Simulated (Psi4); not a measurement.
**SiH₃ (charge −1): property calculation**

System: SiH₃, charge −1.
Method: CASSCF/def2-SVP, RHF (Psi4 1.11).

The geometry comes from this level: PBE0-D4/def2-TZVPD.

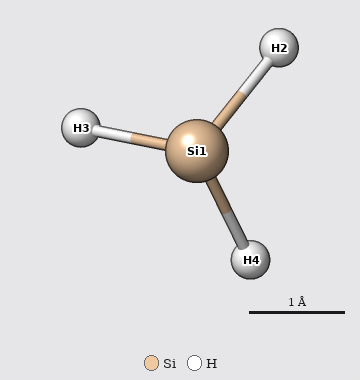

The structure (ball-and-stick view, seen at a tilt; atoms are numbered from 1 in the order of the input). Bond lengths as drawn: H–Si 1.55 Å.

**Input file (calc.in)**
```
memory 1600 mb

molecule geom {
  -1 1
  Si     0.539700    -0.050700    -0.300900
  H      0.426600     0.622300     1.085900
  H     -0.298500    -1.283700     0.106800
  H     -0.667800     0.712200    -0.891800
  symmetry c1
}

set {
  basis def2-SVP
  reference rhf
  puream true
  scf_type df
  restricted_docc [5]
  active [8]
  mcscf_type df
  mcscf_maxiter 80
  mcscf_r_convergence 0.0001
  mcscf_e_convergence 1e-06
  nat_orbs true
}

result, w = energy('casscf', return_wfn=True)
oeprop(w, 'DIPOLE', 'QUADRUPOLE', 'MULLIKEN_CHARGES', 'LOWDIN_CHARGES')
print_variables()
```

Command:
```bash
psi4 -i calc.in -o calc.out -n 1
```

**Output**
```
Psi4 1.11 release

   => Loading Basis Set <=

    Name: DEF2-SVP
    Role: ORBITAL
    Keyword: BASIS

         ---------------------------------------------------------
                                   SCF
                              RHF Reference
                        1 Threads,   1525 MiB Core
         ---------------------------------------------------------

  ==> Geometry <==

    Molecular point group: c1
    Full point group: C1

    Geometry (in Angstrom), charge = -1, multiplicity = 1:

       Center              X                  Y                   Z               Mass
    ------------   -----------------  -----------------  -----------------  -----------------
         SI           0.070182725548    -0.006596291928    -0.039129112688    27.976926534650
         H           -0.042917274452     0.666403708072     1.347670887312     1.007825032230
         H           -0.768017274452    -1.239596291928     0.368570887312     1.007825032230
         H           -1.137317274452     0.756303708072    -0.630029112688     1.007825032230

  Running in c1 symmetry.

  Rotational constants: A =      3.79405  B =      3.79397  C =      3.26874 [cm^-1]
  Rotational constants: A = 113742.72082  B = 113740.37914  C =  97994.45663 [MHz]
  Nuclear repulsion =   15.080983681715599

  Charge       = -1
  Multiplicity = 1
  Electrons    = 18
  Nalpha       = 9
  Nbeta        = 9

  ==> Algorithm <==

  SCF Algorithm Type is DF.
  DIIS enabled.
  MOM disabled.
  Fractional occupation disabled.
  Guess Type is SAD.
  Energy threshold   = 1.00e-08
  Density threshold  = 1.00e-08
  Integral threshold = 1.00e-12

  ==> Primary Basis <==

  Basis Set: DEF2-SVP
    Blend: DEF2-SVP
    Number of shells: 17
    Number of basis functions: 33
    Number of Cartesian functions: 34
    Spherical Harmonics?: true
    Max angular momentum: 2

   => Loading Basis Set <=

    Name: (DEF2-SVP AUX)
    Role: JKFIT
    Keyword: DF_BASIS_SCF

  ==> Integral Setup <==

  DFHelper Memory: AOs need 0.002 GiB; user supplied 1.118 GiB.
  SCF_SUBTYPE=INCORE selected. In-core MEM_DF algorithm will be used.
  Using in-core AOs.

  ==> MemDFJK: Density-Fitted J/K Matrices <==

    J tasked:                   Yes
    K tasked:                   Yes
    wK tasked:                   No
    Memory [MiB]:              1144
    Algorithm:                 Core
    Schwarz Cutoff:           1E-12
    Mask sparsity (%):       0.0000
    Fitting Condition:        1E-10

   => Auxiliary Basis Set <=

  Basis Set: (DEF2-SVP AUX)
    Blend: DEF2-UNIVERSAL-JKFIT
    Number of shells: 56
    Number of basis functions: 182
    Number of Cartesian functions: 215
    Spherical Harmonics?: true
    Max angular momentum: 4

  Minimum eigenvalue in the overlap matrix is 1.1884349956E-02.
  Reciprocal condition number of the overlap matrix is 3.0114680615E-03.
    Using symmetric orthogonalization.

  ==> Pre-Iterations <==

  SCF Guess: Superposition of Atomic Densities via on-the-fly atomic UHF (no occupation information).

   -------------------------
    Irrep   Nso     Nmo
   -------------------------
     A         33      33
   -------------------------
    Total      33      33
   -------------------------

  ==> Iterations <==

                           Total Energy        Delta E     RMS |[F,P]|

   @DF-RHF iter SAD:  -289.96001839188460   -2.89960e+02   0.00000e+00
   @DF-RHF iter   1:  -290.49247276970596   -5.32454e-01   5.72769e-03 ADIIS/DIIS
   @DF-RHF iter   2:  -290.53061813760894   -3.81454e-02   1.54969e-03 ADIIS/DIIS
   @DF-RHF iter   3:  -290.53278572782784   -2.16759e-03   4.06952e-04 ADIIS/DIIS
   @DF-RHF iter   4:  -290.53314462708084   -3.58899e-04   5.27750e-05 DIIS
   @DF-RHF iter   5:  -290.53315131594110   -6.68886e-06   5.98032e-06 DIIS
   @DF-RHF iter   6:  -290.53315138461005   -6.86690e-08   8.46675e-07 DIIS
   @DF-RHF iter   7:  -290.53315138632661   -1.71656e-09   1.91216e-07 DIIS
   @DF-RHF iter   8:  -290.53315138643501   -1.08400e-10   3.86462e-08 DIIS
   @DF-RHF iter   9:  -290.53315138643944   -4.43379e-12   3.78210e-09 DIIS
  Energy and wave function converged.

  ==> Post-Iterations <==

    Orbital Energies [Eh]
    ---------------------

    Doubly Occupied:

       1A    -68.480421     2A     -5.848974     3A     -3.957983
       4A     -3.957983     5A     -3.956553     6A     -0.439747
       7A     -0.205356     8A     -0.205338     9A     -0.055543

    Virtual:

      10A      0.387623    11A      0.387634    12A      0.460876
      13A      0.600549    14A      0.707422    15A      0.707438
      16A      0.810486    17A      0.898725    18A      0.898726
      19A      0.929166    20A      0.949820    21A      0.949829
      22A      1.105289    23A      1.356289    24A      1.356340
      25A      1.915644    26A      1.971019    27A      1.971024
      28A      2.158829    29A      2.158842    30A      2.225972
      31A      2.574949    32A      2.656263    33A      2.656329

    Final Occupation by Irrep:
              A
    DOCC [     9 ]
    NA   [     9 ]
    NB   [     9 ]

  @DF-RHF Final Energy:  -290.53315138643944

   => Energetics <=

    Nuclear Repulsion Energy =             15.0809836817155993
    One-Electron Energy =                -437.0124711775224000
    Two-Electron Energy =                 131.3983361093673921
    Total Energy =                       -290.5331513864393855

Computation Completed

Properties will be evaluated at   0.000000,   0.000000,   0.000000 [a0]

Properties computed using the SCF density matrix

 Multipole Moments:

 ------------------------------------------------------------------------------------
     Multipole            Electronic (a.u.)      Nuclear  (a.u.)        Total (a.u.)
 ------------------------------------------------------------------------------------

 L = 1.  Multiply by 2.5417464519 to convert [e a0] to [Debye]
 Dipole X            :          1.8588500           -1.8248965            0.0339535
 Dipole Y            :         -0.1747191            0.1715173           -0.0032018
 Dipole Z            :         -1.0362067            1.0174382           -0.0187686
 Magnitude           :                                                    0.0389275

 ------------------------------------------------------------------------------------

	total time  =          1 seconds =       0.02 minutes
  Constructing Basis Sets for MCSCF...

   => Loading Basis Set <=

    Name: (DEF2-SVP AUX)
    Role: JKFIT
    Keyword: DF_BASIS_SCF

         ---------------------------------------------------------
                Multi-Configurational Self-Consistent Field
                            (a 'D E T C I' module)

         ---------------------------------------------------------

   ==> Parameters <==

    EX LEVEL       =        8      H0 BLOCKSIZE  =     1000
    VAL EX LEVEL   =        0      H0 GUESS SIZE =     1000
    H0COUPLINGSIZE =        0      H0 COUPLING   =       NO
    MAXITER        =       12      NUM PRINT     =       20
    NUM ROOTS      =        1      ICORE         =        1
    PRINT LVL      =        1      FCI           =      YES
    R CONV         = 1.00e-07      MIXED         =      YES
    E CONV         = 1.00e-06      MIXED4        =      YES
    R4S            =       NO      REPL OTF      =       NO
    DIAG METHOD    =      SEM      FOLLOW ROOT   =        0
    PRECONDITIONER = DAVIDSON      UPDATE        = DAVIDSON
    S              =   0.0000      Ms0           =      YES
    GUESS VECTOR   =  H0BLOCK      OPENTYPE      =     NONE
    COLLAPSE SIZE  =        1      HD AVG        = EVANGELISTI
    MAX NUM VECS   =       13      REF SYM       =     AUTO
    IOPEN        =       NO

    EX ALLOW       =  1  1  1  1  1  1  1  1
    STATE AVERAGE  =  0(1.00)

   ==> CI Orbital and Space information <==

   ------------------------------------
               Space    Total     A
   ------------------------------------
                 Nso       33    33
                 Nmo       33    33
               Ndocc        9     9
               Nsocc        0     0
   ------------------------------------
               MCSCF Spaces
   ------------------------------------
         Frozen DOCC        0     0
     Restricted DOCC        5     5
              Active        8     8
     Restricted UOCC       20    20
         Frozen UOCC        0     0
   ------------------------------------

   ==> Setting up CI strings <==

    There are 70 alpha and 70 beta strings
    The CI space requires 4900 (4.90E+03) determinants and 1 blocks

   ==> Setting up DF-MCSCF integrals <==

  DFHelper Memory: AOs need 0.002 GiB; user supplied 1.192 GiB.
  SCF_SUBTYPE=INCORE selected. In-core MEM_DF algorithm will be used.
  Using in-core AOs.

  ==> MemDFJK: Density-Fitted J/K Matrices <==

    J tasked:                   Yes
    K tasked:                   Yes
    wK tasked:                   No
    Memory [MiB]:              1220
    Algorithm:                 Core
    Schwarz Cutoff:           1E-12
    Mask sparsity (%):       0.0000
    Fitting Condition:        1E-10

   => Auxiliary Basis Set <=

  Basis Set: (DEF2-SVP AUX)
    Blend: DEF2-UNIVERSAL-JKFIT
    Number of shells: 56
    Number of basis functions: 182
    Number of Cartesian functions: 215
    Spherical Harmonics?: true
    Max angular momentum: 4

  DFHelper Memory: AOs need 0.002 GiB; user supplied 1.192 GiB.
  SCF_SUBTYPE=INCORE selected. In-core MEM_DF algorithm will be used.
  Using in-core AOs.

   ==> Starting DF-MCSCF iterations <==

           Iter         Total Energy       Delta E   Orb RMS    CI RMS  NCI NORB
   @DF-MCSCF  1:   -290.552942387821   -1.9791e-02  2.22e-03  3.15e-07    8    1  Initial CI
   @DF-MCSCF  2:   -290.572845460427   -1.9903e-02  2.90e-03  1.51e-06    8    1  TS
   @DF-MCSCF  3:   -290.577667136878   -4.8217e-03  1.58e-03  9.06e-07    8    1  TS
   @DF-MCSCF  4:   -290.580225703999   -2.5586e-03  1.15e-03  6.59e-07    8    1  TS, DIIS
   @DF-MCSCF  5:   -290.581998801735   -1.7731e-03  9.15e-04  4.73e-07    8    1  TS, DIIS
   @DF-MCSCF  6:   -290.583839674022   -1.8409e-03  1.41e-03  2.47e-07    9    1  TS, DIIS
   @DF-MCSCF  7:   -290.584278407587   -4.3873e-04  9.88e-04  3.19e-07    7    1  TS, DIIS
   @DF-MCSCF  8:   -290.584802978604   -5.2457e-04  1.75e-04  2.12e-07    8    1  TS, DIIS
   @DF-MCSCF  9:   -290.584819548231   -1.6570e-05  8.94e-05  1.24e-07    7    1  TS, DIIS
   @DF-MCSCF 10:   -290.584827656451   -8.1082e-06  5.15e-05  2.31e-08    8    1  TS, DIIS
   @DF-MCSCF 11:   -290.584834432486   -6.7760e-06  4.24e-05  4.18e-08    8    1  TS, DIIS
   @DF-MCSCF 12:   -290.584837466567   -3.0341e-06  1.28e-05  2.87e-08    8    1  TS, DIIS
   @DF-MCSCF 13:   -290.584837683630   -2.1706e-07  7.20e-06  7.20e-09    8    1  TS, DIIS

          @DF-MCSCF has converged!

   @DF-MCSCF Final Energy: -290.584837683630042

   Computing CI Natural Orbitals

   ==> Starting CI iterations <==

    H0 Block Eigenvalue = -290.58272777

    Simultaneous Expansion Method (Block Davidson Method)
    Using 1 initial trial vectors

     Iter   Root       Total Energy       Delta E      C RMS

   @CI  0:     0   -290.582727769680   -1.0314E+01   6.8737E-02
   @CI  1:     0   -290.584728686019   -2.0009E-03   1.4856E-02
   @CI  2:     0   -290.584822029753   -9.3344E-05   5.6135E-03
   @CI  3:     0   -290.584836672448   -1.4643E-05   1.5044E-03
   @CI  4:     0   -290.584837602624   -9.3018E-07   4.1862E-04 c

   ==> Energetics <==

    SCF energy =         -290.533151386439386
    Total MCSCF energy = -290.584837683630042

   ==> MCSCF root 0 information <==

    MCSCF Root 0 energy =  -290.584837602624134

   Active Space Natural occupation numbers:

         A   1.989456         A   1.976655         A   1.974404
         A   1.974400         A   0.026041         A   0.026041
         A   0.021678         A   0.011326

   The 20 most important determinants:

    *   1   -0.978834  (    0,    0)  6AX 7AX 8AX 9AX
    *   2    0.064204  (    1,    1)  6AX 7AX 8AX 10AX
    *   3    0.064146  (    6,    6)  6AX 7AX 9AX 11AX
    *   4    0.048542  (   37,   37)  6AX 8AX 9AX 13AX
    *   5    0.036716  (   16,   16)  6AX 7AX 9AX 12AX
    *   6    0.036690  (   15,   15)  6AX 7AX 8AX 12AX
    *   7    0.035090  (    7,    7)  6AX 8AX 9AX 11AX
    *   8    0.035042  (    3,    3)  6AX 8AX 9AX 10AX
    *   9   -0.027418  (    7,   16)  6AX 7AB 8AA 9AX 11AA 12AB
    *  10   -0.027418  (   16,    7)  6AX 7AA 8AB 9AX 11AB 12AA
    *  11    0.027374  (    3,   15)  6AX 7AB 8AX 9AA 10AA 12AB
    *  12    0.027374  (   15,    3)  6AX 7AA 8AX 9AB 10AB 12AA
    *  13   -0.025852  (   37,   38)  6AA 7AB 8AX 9AX 13AX
    *  14   -0.025852  (   38,   37)  6AB 7AA 8AX 9AX 13AX
    *  15    0.024379  (    8,    8)  7AX 8AX 9AX 11AX
    *  16    0.024379  (    4,    4)  7AX 8AX 9AX 10AX
    *  17   -0.023501  (    2,    5)  6AX 7AX 8AB 9AA 10AA 11AB
    *  18   -0.023501  (    5,    2)  6AX 7AX 8AA 9AB 10AB 11AA
    *  19   -0.021845  (    1,    6)  6AX 7AX 8AA 9AB 10AA 11AB
    *  20   -0.021845  (    6,    1)  6AX 7AX 8AB 9AA 10AB 11AA

Properties will be evaluated at   0.000000,   0.000000,   0.000000 [a0]

Properties computed using the CASSCF density matrix

 Multipole Moments:

 ------------------------------------------------------------------------------------
     Multipole            Electronic (a.u.)      Nuclear  (a.u.)        Total (a.u.)
 ------------------------------------------------------------------------------------

 L = 1.  Multiply by 2.5417464519 to convert [e a0] to [Debye]
 Dipole X            :          1.7585447           -1.8248965           -0.0663519
 Dipole Y            :         -0.1652916            0.1715173            0.0062257
 Dipole Z            :         -0.9802996            1.0174382            0.0371386
 Magnitude           :                                                    0.0762929

 ------------------------------------------------------------------------------------

Properties will be evaluated at   0.000000,   0.000000,   0.000000 [a0]
OEProp: No title given, name of density matrix used for the following properties is 'T'

 Multipole Moments:

 ------------------------------------------------------------------------------------
     Multipole            Electronic (a.u.)      Nuclear  (a.u.)        Total (a.u.)
 ------------------------------------------------------------------------------------

 L = 1.  Multiply by 2.5417464519 to convert [e a0] to [Debye]
 Dipole X            :          1.7585447           -1.8248965           -0.0663519
 Dipole Y            :         -0.1652916            0.1715173            0.0062257
 Dipole Z            :         -0.9802996            1.0174382            0.0371386
 Magnitude           :                                                    0.0762929

 L = 2.  Multiply by 1.3450342976 to convert [e a0^2] to [Debye ang]
 Quadrupole XX       :        -24.8787460            6.9783664          -17.9003796
 Quadrupole XY       :         -0.0476988            0.2028101            0.1551113
 Quadrupole XZ       :         -0.2842602            1.2041245            0.9198643
 Quadrupole YY       :        -25.3830366            9.1179903          -16.2650463
 Quadrupole YZ       :          0.0267093           -0.1130816           -0.0863724
 Quadrupole ZZ       :        -25.2282350            8.4649707          -16.7632643
 Traceless XX        :          0.2845932           -1.2087427           -0.9241496
 Traceless YY        :         -0.2196974            0.9308811            0.7111838
 Traceless ZZ        :         -0.0648958            0.2778616            0.2129658

 ------------------------------------------------------------------------------------
  Mulliken Charges: (a.u.)
   Center  Symbol    Alpha    Beta     Spin     Total
       1    SI     7.10646  7.10646  0.00000 -0.21292
       2     H     0.63118  0.63118  0.00000 -0.26235
       3     H     0.63118  0.63118  0.00000 -0.26236
       4     H     0.63118  0.63118  0.00000 -0.26237

   Total alpha =  9.00000, Total beta =  9.00000, Total charge = -1.00000

  Lowdin Charges: (a.u.)
   Center  Symbol    Alpha    Beta     Spin     Total
       1    SI     7.20608  7.20608  0.00000 -0.41215
       2     H     0.59797  0.59797  0.00000 -0.19594
       3     H     0.59797  0.59797  0.00000 -0.19595
       4     H     0.59798  0.59798  0.00000 -0.19596

  Total alpha =  9.00000, Total beta =  9.00000, Total charge = -1.00000

  Variable Map:
  ----------------------------------------------------------------------------
  "CI CORRELATION ENERGY"        =>      -0.051686216185
  "CI ROOT 0 CORRELATION ENERGY" =>      -0.051686216185
  "CI ROOT 0 TOTAL ENERGY"       =>    -290.584837602624
  "CI TOTAL ENERGY"              =>    -290.584837602624
  "CURRENT CORRELATION ENERGY"   =>      -0.051686216185
  "CURRENT ENERGY"               =>    -290.584837602624
  "CURRENT REFERENCE ENERGY"     =>    -290.533151386439
  "DD SOLVATION ENERGY"          =>       0.000000000000
  "DETCI AVG DVEC NORM"          =>       0.000418620601
  "FCI CORRELATION ENERGY"       =>      -0.051686216185
  "FCI TOTAL ENERGY"             =>    -290.584837602624
  "HF KINETIC ENERGY"            =>     290.472425946464
  "HF POTENTIAL ENERGY"          =>    -581.005577332903
  "HF TOTAL ENERGY"              =>    -290.533151386439
  "HF VIRIAL RATIO"              =>       2.000209057503
  "MCSCF TOTAL ENERGY"           =>    -290.584837602624
  "NUCLEAR REPULSION ENERGY"     =>      15.080983681716
  "ONE-ELECTRON ENERGY"          =>    -437.012471177522
  "PCM POLARIZATION ENERGY"      =>       0.000000000000
  "PE ENERGY"                    =>       0.000000000000
  "SCF ITERATION ENERGY"         =>    -290.533151386439
  "SCF ITERATIONS"               =>       9.000000000000
  "SCF TOTAL ENERGY"             =>    -290.533151386439
  "TWO-ELECTRON ENERGY"          =>     131.398336109367

  Array Variable Map:
  ----------------------------------------------------------------------------
  "CASSCF DIPOLE"                =>      -0.066351875480 ... 0.037138592658 1 by 3
  "CURRENT DIPOLE"               =>       0.033953499080 ... -0.018768585982 1 by 3
  "DIPOLE"                       =>      -0.066351875480 ... 0.037138592658 1 by 3
  "QUADRUPOLE"                   =>     -17.900379644136 ... -16.763264266269 1 by 6
  "SCF DIPOLE"                   =>       0.033953499080 ... -0.018768585982 1 by 3
  "SCF TOTAL ENERGIES"           =>    -289.960018391885 ... -290.533151386439 1 by 10

    Psi4 run time: 0:00:04.57
```

**Summary**

| quantity | value |
| --- | --- |
| outcome | converged |
| total energy | −290.584838 hartree |
| SCF energy | −290.533151 hartree |
| CASSCF energy | −290.584838 hartree |
| correlation energy | −0.051686 hartree |
| basis functions | 33 |
| hardware | 1 thread of Intel Xeon (Granite Rapids), 16 GiB of memory available, shared host |
| wall time | 5.4 s |
| peak memory | 0.22 GiB |

**Remarks**

The record of the run, not the program, notes: active space taken by orbital order; may be a local solution.
